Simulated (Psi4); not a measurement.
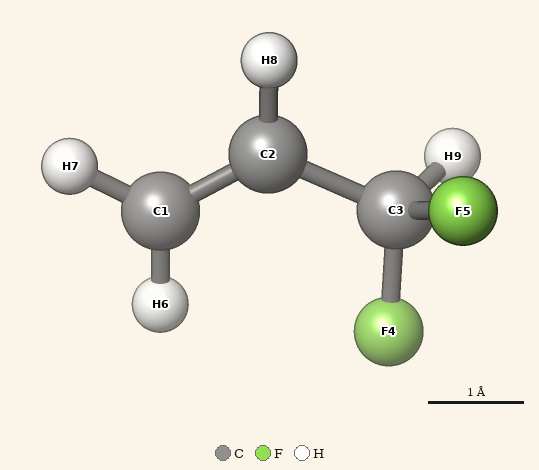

*The structure (ball-and-stick view, seen at a tilt; atoms are numbered from 1 in the order of the input).*

Bond lengths as drawn: C–C 1.32 to 1.49 Å, C–F 1.35 to 1.36 Å and C–H 1.08 to 1.10 Å.

**Single-point calculation of C3H4F2**

C3H4F2, SMILES C=CC(F)F, computed with HF/6-311+G**, RHF (Psi4 1.11).

The geometry comes from this level: PBE0-D4/def2-TZVP.

**Log**
```
Psi4 1.11 release

   => Loading Basis Set <=

    Name: 6-311+G**
    Role: ORBITAL
    Keyword: BASIS

         ---------------------------------------------------------
                                   SCF
                              RHF Reference
                        1 Threads,   1525 MiB Core
         ---------------------------------------------------------

  ==> Geometry <==

    Molecular point group: c1
    Full point group: C1

    Geometry (in Angstrom), charge = 0, multiplicity = 1:

       Center              X                  Y                   Z               Mass
    ------------   -----------------  -----------------  -----------------  -----------------
         C           -0.764515299834    -1.050549972847    -1.504430694892    12.000000000000
         C           -0.014615299834    -1.068149972847    -0.416130694892    12.000000000000
         C            0.009384700166     0.028950027153     0.592269305108    12.000000000000
         F           -0.705015299834     1.104050027153     0.182669305108    18.998403162730
         F            1.292684700166     0.442550027153     0.791569305108    18.998403162730
         H           -1.412315299834    -0.211349972847    -1.727730694892     1.007825032230
         H           -0.750315299834    -1.875249972847    -2.206430694892     1.007825032230
         H            0.634884700166    -1.906349972847    -0.183230694892     1.007825032230
         H           -0.385115299834    -0.279549972847     1.567869305108     1.007825032230

  Running in c1 symmetry.

  Rotational constants: A =      0.29852  B =      0.14078  C =      0.10432 [cm^-1]
  Rotational constants: A =   8949.47646  B =   4220.42885  C =   3127.41444 [MHz]
  Nuclear repulsion =  176.659445294674128

  Charge       = 0
  Multiplicity = 1
  Electrons    = 40
  Nalpha       = 20
  Nbeta        = 20

  ==> Algorithm <==

  SCF Algorithm Type is DF.
  DIIS enabled.
  MOM disabled.
  Fractional occupation disabled.
  Guess Type is GWH.
  Energy threshold   = 1.00e-06
  Density threshold  = 1.00e-06
  Integral threshold = 1.00e-12

  ==> Primary Basis <==

  Basis Set: 6-311+G**
    Blend: 6-311+G**
    Number of shells: 66
    Number of basis functions: 134
    Number of Cartesian functions: 139
    Spherical Harmonics?: true
    Max angular momentum: 2

   => Loading Basis Set <=

    Name: (6-311+G** AUX)
    Role: JKFIT
    Keyword: DF_BASIS_SCF

  ==> Integral Setup <==

  DFHelper Memory: AOs need 0.090 GiB; user supplied 1.118 GiB.
  SCF_SUBTYPE=INCORE selected. In-core MEM_DF algorithm will be used.
  Using in-core AOs.

  ==> MemDFJK: Density-Fitted J/K Matrices <==

    J tasked:                   Yes
    K tasked:                   Yes
    wK tasked:                   No
    Memory [MiB]:              1144
    Algorithm:                 Core
    Schwarz Cutoff:           1E-12
    Mask sparsity (%):       2.3725
    Fitting Condition:        1E-10

   => Auxiliary Basis Set <=

  Basis Set: (6-311+G** AUX)
    Blend: HEAVY-AUG-CC-PVTZ-JKFIT
    Number of shells: 190
    Number of basis functions: 640
    Number of Cartesian functions: 795
    Spherical Harmonics?: true
    Max angular momentum: 4

  Minimum eigenvalue in the overlap matrix is 8.7166879774E-05.
  Reciprocal condition number of the overlap matrix is 9.4997114907E-06.
    Using symmetric orthogonalization.

  ==> Pre-Iterations <==

  SCF Guess: Generalized Wolfsberg-Helmholtz applied to core Hamiltonian.

   -------------------------------------------------------
    Irrep   Nso     Nmo     Nalpha   Nbeta   Ndocc  Nsocc
   -------------------------------------------------------
     A        134     134      20      20      20       0
   -------------------------------------------------------
    Total     134     134      20      20      20       0
   -------------------------------------------------------

  ==> Iterations <==

                           Total Energy        Delta E     RMS |[F,P]|

   @DF-RHF iter   1:  -294.84151870042848   -2.94842e+02   6.17951e-02 DIIS/ADIIS
   @DF-RHF iter   2:  -202.46481612050121    9.23767e+01   6.41726e-02 DIIS/ADIIS
   @DF-RHF iter   3:  -310.53819939637782   -1.08073e+02   1.49384e-02 DIIS/ADIIS
   @DF-RHF iter   4:  -310.61678221358261   -7.85828e-02   2.02050e-02 DIIS/ADIIS
   @DF-RHF iter   5:  -314.68188988574775   -4.06511e+00   5.31965e-03 DIIS/ADIIS
   @DF-RHF iter   6:  -314.85826240371256   -1.76373e-01   1.68013e-03 DIIS/ADIIS
   @DF-RHF iter   7:  -314.87391560728486   -1.56532e-02   2.93947e-04 DIIS/ADIIS
   @DF-RHF iter   8:  -314.87515823938611   -1.24263e-03   9.89119e-05 DIIS
   @DF-RHF iter   9:  -314.87527502239095   -1.16783e-04   3.95862e-05 DIIS
   @DF-RHF iter  10:  -314.87529136426525   -1.63419e-05   1.19028e-05 DIIS
   @DF-RHF iter  11:  -314.87529279758229   -1.43332e-06   4.13648e-06 DIIS
   @DF-RHF iter  12:  -314.87529298799564   -1.90413e-07   1.34038e-06 DIIS
   @DF-RHF iter  13:  -314.87529300765340   -1.96578e-08   3.09058e-07 DIIS
  Energy and wave function converged.

  ==> Post-Iterations <==

    Orbital Energies [Eh]
    ---------------------

    Doubly Occupied:

       1A    -26.313545     2A    -26.308540     3A    -11.415241
       4A    -11.257659     5A    -11.254372     6A     -1.664775
       7A     -1.601303     8A     -1.096420     9A     -0.962024
      10A     -0.822780    11A     -0.780204    12A     -0.762405
      13A     -0.732227    14A     -0.670505    15A     -0.639445
      16A     -0.626203    17A     -0.622244    18A     -0.567388
      19A     -0.516454    20A     -0.402577

    Virtual:

      21A      0.066483    22A      0.081112    23A      0.088727
      24A      0.101618    25A      0.112660    26A      0.118083
      27A      0.122879    28A      0.145974    29A      0.163494
      30A      0.175951    31A      0.195776    32A      0.201390
      33A      0.216879    34A      0.275595    35A      0.301341
      36A      0.306675    37A      0.343236    38A      0.349760
      39A      0.355881    40A      0.374396    41A      0.402936
      42A      0.420771    43A      0.430709    44A      0.437550
      45A      0.452586    46A      0.483117    47A      0.489953
      48A      0.536870    49A      0.569375    50A      0.628712
      51A      0.657373    52A      0.699436    53A      0.713975
      54A      0.720555    55A      0.760703    56A      0.787320
      57A      0.830061    58A      0.852843    59A      0.866809
      60A      0.904384    61A      0.918749    62A      0.965584
      63A      0.997903    64A      1.110359    65A      1.197234
      66A      1.278460    67A      1.301139    68A      1.356507
      69A      1.469571    70A      1.557599    71A      1.607963
      72A      1.656061    73A      1.670887    74A      1.679830
      75A      1.700477    76A      1.709374    77A      1.721353
      78A      1.749242    79A      1.826684    80A      1.834031
      81A      1.896861    82A      1.929891    83A      1.950339
      84A      2.032633    85A      2.058491    86A      2.108015
      87A      2.121151    88A      2.188527    89A      2.252009
      90A      2.258784    91A      2.334237    92A      2.437156
      93A      2.462096    94A      2.469533    95A      2.541257
      96A      2.621829    97A      2.754062    98A      2.813551
      99A      2.865882   100A      2.902498   101A      2.985689
     102A      3.071591   103A      3.078969   104A      3.119547
     105A      3.293827   106A      3.331333   107A      3.408329
     108A      3.496918   109A      3.711790   110A      3.905071
     111A      4.049958   112A      4.179619   113A      4.212443
     114A      4.221917   115A      4.252334   116A      4.306150
     117A      4.321966   118A      4.457735   119A      4.527640
     120A      4.617266   121A      4.743351   122A      5.247436
     123A      5.386739   124A      6.934006   125A      6.976744
     126A      6.992722   127A      7.001736   128A      7.209434
     129A      7.384880   130A     24.794301   131A     24.896439
     132A     25.446008   133A     68.745264   134A     68.787783

    Final Occupation by Irrep:
              A
    DOCC [    20 ]
    NA   [    20 ]
    NB   [    20 ]

  @DF-RHF Final Energy:  -314.87529300765340

   => Energetics <=

    Nuclear Repulsion Energy =            176.6594452946741285
    One-Electron Energy =                -785.0367955743802213
    Two-Electron Energy =                 293.5020572720526957
    Total Energy =                       -314.8752930076533971

Computation Completed

Properties will be evaluated at   0.000000,   0.000000,   0.000000 [a0]

Properties computed using the SCF density matrix

 Multipole Moments:

 ------------------------------------------------------------------------------------
     Multipole            Electronic (a.u.)      Nuclear  (a.u.)        Total (a.u.)
 ------------------------------------------------------------------------------------

 L = 1.  Multiply by 2.5417464519 to convert [e a0] to [Debye]
 Dipole X            :          1.9314979           -2.3476294           -0.4161315
 Dipole Y            :          4.5438762           -5.4643300           -0.9204538
 Dipole Z            :          3.2283107           -3.3091519           -0.0808412
 Magnitude           :                                                    1.0133785

 ------------------------------------------------------------------------------------

	total time  =          1 seconds =       0.02 minutes
```

**Standard output**
```
total energy -314.87529301 hartree = -8568.19314 eV
```

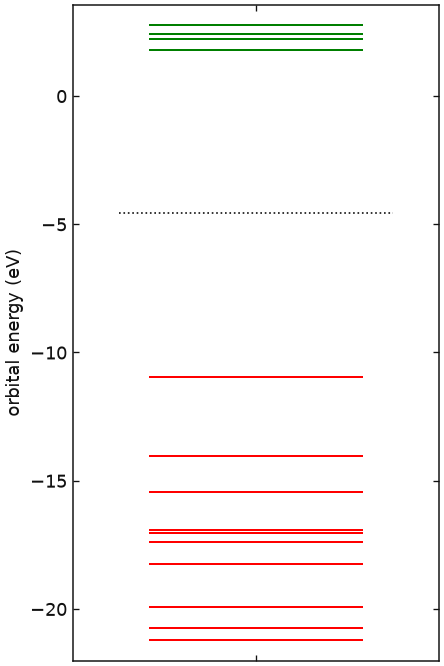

*Orbital energies near the frontier; the dotted line parts filled from empty levels, and levels within 0.02 eV of each other stand side by side.*

Highest filled −10.95 eV, lowest empty 1.81 eV, 12.76 eV apart.

This output came from the following input.

**The input (calc.py)**
```python
import psi4

psi4.set_memory(1600000000)
psi4.set_num_threads(1)
psi4.set_output_file('output.dat', False)

molecule = psi4.geometry("""
0 1
C     -0.521900    -0.520600    -1.183700
C      0.228000    -0.538200    -0.095400
C      0.252000     0.558900     0.913000
F     -0.462400     1.634000     0.503400
F      1.535300     0.972500     1.112300
H     -1.169700     0.318600    -1.407000
H     -0.507700    -1.345300    -1.885700
H      0.877500    -1.376400     0.137500
H     -0.142500     0.250400     1.888600
symmetry c1
""")

options = {'basis': '6-311+G**', 'reference': 'rhf', 'scf_type': 'df', 'guess': 'gwh'}
psi4.set_options(options)

energy_value = psi4.energy('scf', molecule=molecule)
print(f'total energy {energy_value:.8f} hartree = {energy_value * 27.211386:.5f} eV')
```

Launched with:
```bash
python calc.py
```

**Summary**

| quantity | value |
| --- | --- |
| outcome | converged |
| total energy | −314.875293 hartree |
| basis functions | 134 |
| HOMO | −10.95 eV |
| LUMO | 1.81 eV |
| dipole moment | 2.58 D |
| hardware | 1 thread of Intel Xeon (Granite Rapids), 64 GiB of memory available, shared host |
| wall time | 2.1 s |
| peak memory | 0.29 GiB |
